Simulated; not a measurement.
Run report: Li2H3, single-point calculation

- system: Li2H3 (10 atoms in the cell)
- method: DFT PBE, scalar-relativistic, plane waves, PAW, no spin polarisation

The structure was made by swapping elements on the sites of another compound; it need not be a known phase. It belongs to a series of runs on one base structure; here: Zr3Ga2 type (P4/mbm, No. 127). Figures and captions count atoms from 1; the log counts them from 0 in places.

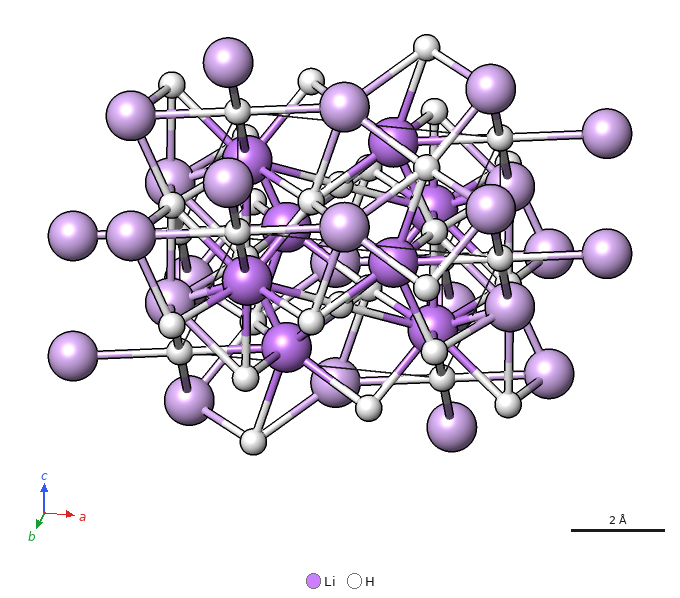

Figure 1. The structure (ball-and-stick view of the cell of the calculation, seen at an oblique angle; neighbours outside the cell are drawn fainter).

Input:
```yaml
crystal:
  lattice:
    - [5.8405841645, 0.0, 0.0]
    - [0.0, 5.8405841645, 0.0]
    - [0.0, 0.0, 2.9342001273]
  atoms:
    - { symbol: Li, position: [0.38, 0.88, 0.0] }
    - { symbol: Li, position: [0.12, 0.38, 0.0] }
    - { symbol: Li, position: [0.62, 0.12, 0.0] }
    - { symbol: Li, position: [0.88, 0.62, 0.0] }
    - { symbol: H, position: [0.0, 0.0, 0.0] }
    - { symbol: H, position: [0.5, 0.5, 0.0] }
    - { symbol: H, position: [0.18, 0.68, 0.5] }
    - { symbol: H, position: [0.32, 0.18, 0.5] }
    - { symbol: H, position: [0.82, 0.32, 0.5] }
    - { symbol: H, position: [0.68, 0.82, 0.5] }
basis:
  ecutwfc: 420
kpoints:
  mp_grid: { grid: [4, 4, 6] }
hamiltonian:
  xc: pbe
scf:
  occupations: { method: gaussian, width: 0.1 }
  lower_state_search: "off"
output:
  forces: true
  stress: true
  eigenvalues: true
```

Hardware: 1 thread of Arm Neoverse V1, 24 GiB of memory available, shared host.

Command:
```bash
dft run input.yaml --threads 1 --pin off --max-ram 2560MiB --backend cpu --events-out ev --progress --plain --runs-dir out
```

Log:
```
Engine: dft, aarch64-unknown-linux-gnu
Pseudopotentials: kind: paw
Pseudopotential: Li, paw, valence charge 3, recommended cutoff 420 eV (normal), Li.paw
Pseudopotential: H, paw, valence charge 1, recommended cutoff 420 eV (normal), H.paw
Functional definition: PBE
  parameter kappa = 0.804
  parameter beta = 0.06672455060314922
  exchange = pbe_x(kappa = kappa, mu = beta*pi^2/3)
  correlation = pbe_c(beta = beta)
Crystal: 10 atoms, lattice volume = 100.093 Å³
Basis set: ecut = 420 eV, 1925 PW (Γ), exchange–correlation on 80×80×40 points (8 copies of the dense FFT grid, shifted against one another)
Bands: 19, of which v1, the nominal top of the filled ones, is band 9 counted from 1 (8 counted from 0)
Symmetry: 16 space group operations
Space group: P4/mbm (ITA 127), of the structure as read, at distance tolerance 4.6e-5 Å
k-points: 24 of 96
Non-local potential: Li, projectors of the file, l = 0: 3, l = 1: 2, l = 2: 1
Non-local potential: H, projectors of the file, l = 0: 2, l = 1: 1
PAW form: soft (Blöchl's): semilocal exchange-correlation on the pseudo side does not see the compensation charge
PAW one-centre angular grid: Li, 110 points (default); XC on 64 Gauss nodes
PAW one-centre angular grid: H, 110 points (default); XC on 64 Gauss nodes
Initial density: superposition of atomic densities (neutral atoms: chi_scale 0, normalization atom), corrected by the library's trained network
Initial wavefunctions: pseudopotential atomic-orbital guess
Functional: x = pbe(κ = 0.804, μ = 0.2195149727645171), c = pbe(β = 0.06672455060314922)
SCF iter   1: F=—  HF=-910.412228 eV  |F-HF|=—  |Δ(HF+E_count)|=         —  Δρ=2.37e-3  dr2=5.05e-3  ethr=1.77e-3  ⟨swp⟩=5.1  Hψ=2100  notcnv=0  defer=31
preconditioner: auto → none  [metal: Δε(μ)=0.053 eV  Ē_g=8.608 eV  σ=0.100 eV  W_gap=0.29  n_scr=8 (ndim 8)  ℏωp=11.7 eV  f_vac=0.000  D(μ)=2.46/eV (n_scr^D=8)  sad-step TF]
SCF iter   2: F=—  HF=-910.412685 eV  |F-HF|=—  |Δ(HF+E_count)|=   4.57e-4  Δρ=1.53e-3  dr2=2.21e-3  ethr=2.81e-5  ⟨swp⟩=1.0  Hψ=648  notcnv=0  defer=47
SCF iter   3: F=—  HF=-910.412972 eV  |F-HF|=—  |Δ(HF+E_count)|=   2.87e-4  Δρ=1.99e-4  dr2=3.74e-5  ethr=1.23e-5  ⟨swp⟩=2.4  Hψ=497  notcnv=0  defer=47
SCF iter   4: F=—  HF=-910.412919 eV  |F-HF|=—  |Δ(HF+E_count)|=   5.36e-5  Δρ=8.99e-5  dr2=5.69e-6  ethr=2.08e-7  ⟨swp⟩=2.0  Hψ=607  notcnv=0  defer=47
SCF iter   5: F=—  HF=-910.412924 eV  |F-HF|=—  |Δ(HF+E_count)|=   4.88e-6  Δρ=1.12e-5  dr2=1.62e-7  ethr=3.16e-8  ⟨swp⟩=2.8  Hψ=600  notcnv=0  defer=47
SCF iter   6: F=-910.412924 eV  HF=-910.412924 eV  |F-HF|=9.76e-9  |Δ(HF+E_count)|=   6.28e-9  Δρ=4.35e-6  dr2=1.51e-8  ethr=5.56e-10  ⟨swp⟩=7.1  Hψ=1669  notcnv=0
SCF 1 converged in 6 iterations: F = -910.412924 eV  dr2 = 1.51e-8
  greatest PAW one-centre occupation: 1.000 electrons in one spin orbital (limit 2), on the Li atom at site 3 (counted from 0), in its partial waves of l = 0
SCF converged after 6 iterations
Free energy (F): -910.412924 eV
Harris-Foulkes:  -910.412924 eV  (|F-HF|=9.76e-9)
Internal energy: -910.400586 eV  (E = F + TS)
E sigma→0 (E₀):  -910.406755 eV
Entropy (-TS):   -0.012338 eV (-1.234 meV/atom)
Fermi energy:    -0.449868 eV
--- Per-component energies (eV) ---
  E_band       = -397.147365
  E_kinetic    = 155.919346
  E_local      = -579.499893  (includes V_loc(G=0)·N_el)
  E_nonlocal   = -125.777435
  E_hartree    = 161.822369
  E_xc         = -91.073713
  E_vxc        = -117.442832  (∫ρ·V_xc dr)
  E_paw        = -86.443849  (= ΣΔE_a)
  E_vpaw       = -53.985885  (= ΣTr[D̂ρ^β])
  E_aug_tail   = -0.005901  (compensation charges beyond the density's cutoff)
  E_ewald      = -345.341511
  E_smearing   = -0.012338  (= −TS)
  E_closure    = 0.000000  (closes the sum)
  Σ components = -910.412924   (vs F -910.412924, Δ=0.00e0)
--- Forces (eV/Å), atoms counted from 1 ---
  atom   1  Li    -1.32032454    -1.32032454     0.00000000
  atom   2  Li     1.32032454    -1.32032454     0.00000000
  atom   3  Li     1.32032454     1.32032454     0.00000000
  atom   4  Li    -1.32032454     1.32032454     0.00000000
  atom   5  H      0.00000000    -0.00000000     0.00000000
  atom   6  H      0.00000000     0.00000000     0.00000000
  atom   7  H     -0.37275857    -0.37275857     0.00000000
  atom   8  H      0.37275857    -0.37275857     0.00000000
  atom   9  H      0.37275857     0.37275857     0.00000000
  atom  10  H     -0.37275857     0.37275857     0.00000000
  max |Σ_I F_I| component: 1.11e-16 eV/Å
--- Stress (GPa, compression-positive) ---
       -6.473832       0.000000       0.000000
        0.000000      -6.473832       0.000000
        0.000000       0.000000      -6.123817
  P = ⅓ Tr σ = -6.3572 GPa (-63.572 kbar)
--- Band table (eV; the first three rows and the last of 24) ---
  k-point 0: bands = ["-46.3721", "-46.3669", "-46.1950", "-46.1950", "-5.8483", "-3.0584", "-3.0584", "-2.9293", "-2.6777", "0.0894", "3.6848", "4.7115", "4.7115", "6.1980", "9.9990", "10.2055", "10.2055", "10.3408", "10.4976"]
  k-point 1: bands = ["-46.3695", "-46.3644", "-46.1930", "-46.1930", "-5.5012", "-2.6918", "-2.6918", "-2.5666", "-2.3481", "0.0180", "3.7111", "5.0189", "5.0189", "5.9314", "8.2342", "8.4960", "8.5798", "8.5798", "9.6197"]
  k-point 2: bands = ["-46.3642", "-46.3593", "-46.1889", "-46.1889", "-4.5361", "-1.7260", "-1.7260", "-1.6074", "-1.5273", "-0.6760", "3.7646", "5.2037", "5.2713", "5.2713", "5.2789", "6.2294", "6.2294", "7.2963", "8.5157"]
  k-point 23: bands = ["-46.3591", "-46.3591", "-46.1868", "-46.1868", "-2.4363", "-2.4363", "-1.3847", "-1.3847", "-1.3148", "-1.3148", "3.2720", "3.2720", "6.4597", "6.4597", "6.6766", "6.6766", "6.7235", "6.7235", "8.8008"]
```

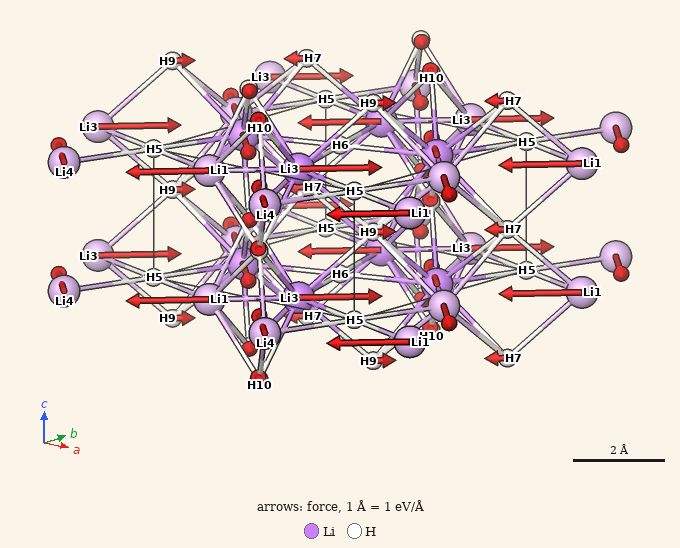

Figure 2. Forces on the atoms as red arrows (ball-and-stick view of the cell of the calculation, seen at an oblique angle; neighbours outside the cell are drawn fainter; atoms are numbered from 1 in the order of the input). The largest act on all 4 Li atoms (1.87 eV/Å). The geometry is not a stationary point of this energy.

Results in brief:

| quantity | value |
| --- | --- |
| outcome | converged |
| space group (tolerance 0.01 Å) | P4/mbm (127) |
| electrons treated | 18 |
| free energy | −910.4129 eV |
| Fermi energy | −0.450 eV |
| gap on the k-point mesh | none (metallic) |
| pressure | −6.36 GPa |
| largest force (length of the vector) | 1.867 eV/Å |
| wall time | 2.2 s |
| peak memory | 0.31 GiB |

Remarks:

The cell is under a tension of 6.4 GPa at this level, so it is not at its equilibrium volume.
